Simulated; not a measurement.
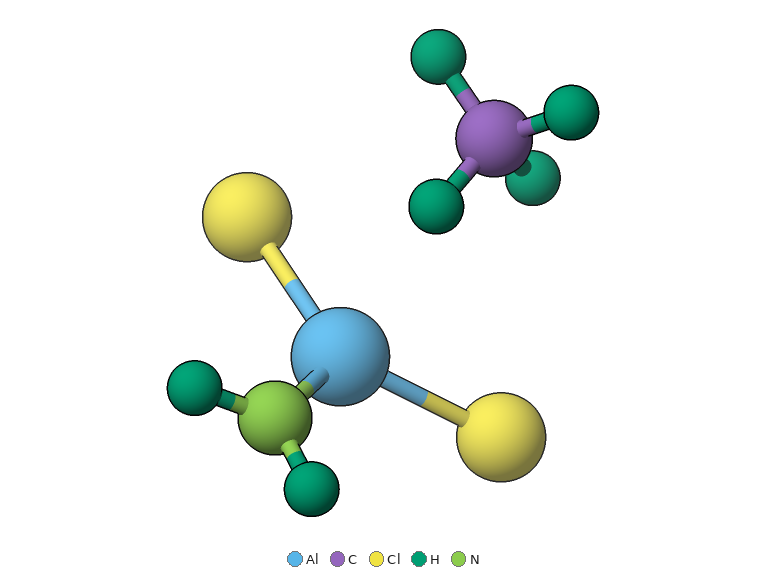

The picture comes from a calculation with the program.

Rendered structure (ball-and-stick style). Every bond is drawn as one stick, whatever its order.

> Which formula does it have?

CH₆AlCl₂N, 11 atoms: 1 carbon, 6 hydrogen, 1 aluminium, 2 chlorine and 1 nitrogen. Judged by distances it falls into 2 fragments: AlCl2H2N, CH4.

> Which point group does it belong to?

C1.

> How many bonds of each kind are drawn?

4 C–H, 2 Al–Cl, 2 N–H, 1 Al–N. Sticks follow a distance rule.

The PBE0-D4/def2-TZVP run behind this (11 atoms in its input) took 66 s of wall time on 8 threads of Arm Neoverse V1. The host was shared, and the program was a development build.
